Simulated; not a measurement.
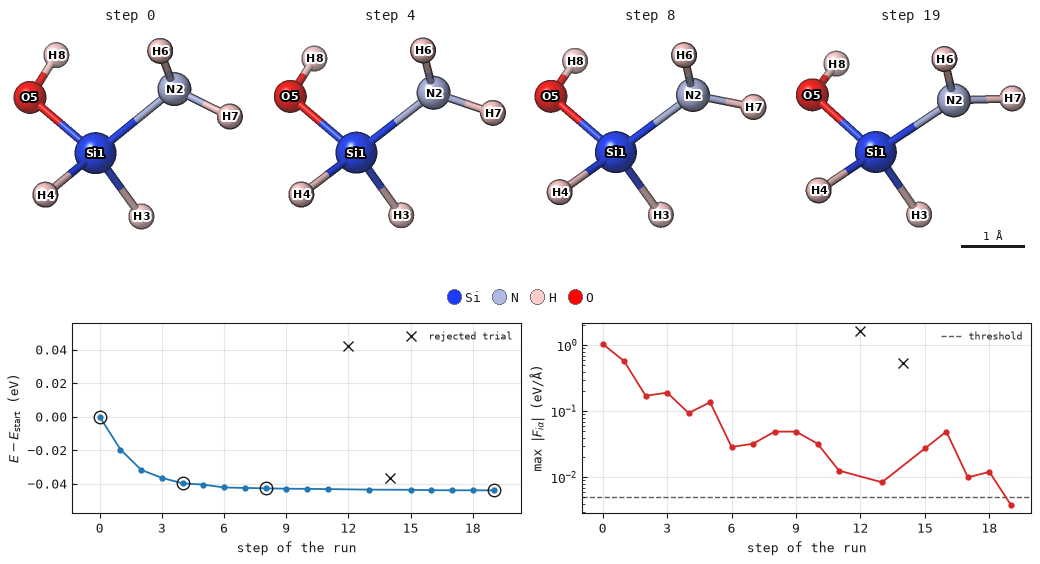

Frames of a relaxation of SiNH5O, marked on the history of the run. The picture is a ball-and-stick view, seen from a free direction.

Method: RKS PBE0-D4/def2-TZVP. Settings: force threshold 0.005 eV/Å; at most 200 steps.

Question: Describe the path.

Answer: Over 17 accepted moves (19 points after the start) the energy falls by 0.044 eV. The largest force component goes from 1.1 to 0.0038 eV/Å. The line search rejected the trial steps at points 12, 14 of the run, counted from 0. The atom that moves furthest after the best rigid fit is H7 (0.42 Å). Largest moves by element: H 0.42 Å, N 0.30 Å, O 0.06 Å, Si 0.05 Å. Some distances before and after: Si1–N2 1.745 → 1.705 Å, Si1–O5 1.629 → 1.649 Å, O5–H8 0.973 → 0.958 Å, N2–H6 1.011 → 1.006 Å. Bond angles that change, for instance: N2–Si1–O5 109.3° → 116.3°, Si1–N2–H6 117.6° → 123.7°, Si1–N2–H7 116.5° → 122.4°. The run took 20 s on 4 threads of Arm Neoverse V2, with other jobs on the host. From step 0 to 4: N2 moves most (0.11 Å), energy −0.040 eV. From step 4 to 8: H7 moves most (0.15 Å), energy −0.003 eV. From step 8 to 19: H7 moves most (0.17 Å), energy −0.001 eV.

```tsv
step	E − E(0), eV	largest force component, eV/Å	note
0	0.0000	1.0511	
1	-0.0195	0.5747	
2	-0.0317	0.1720	
3	-0.0365	0.1920	
4	-0.0397	0.0943	
5	-0.0405	0.1373	
6	-0.0422	0.0288	
7	-0.0425	0.0323	
8	-0.0427	0.0492	
9	-0.0429	0.0493	
10	-0.0430	0.0324	
11	-0.0431	0.0127	
12	0.0423	1.6260	rejected
13	-0.0435	0.0084	
14	-0.0365	0.5339	rejected
15	-0.0436	0.0274	
16	-0.0438	0.0494	
17	-0.0439	0.0100	
18	-0.0439	0.0121	
19	-0.0439	0.0038
```
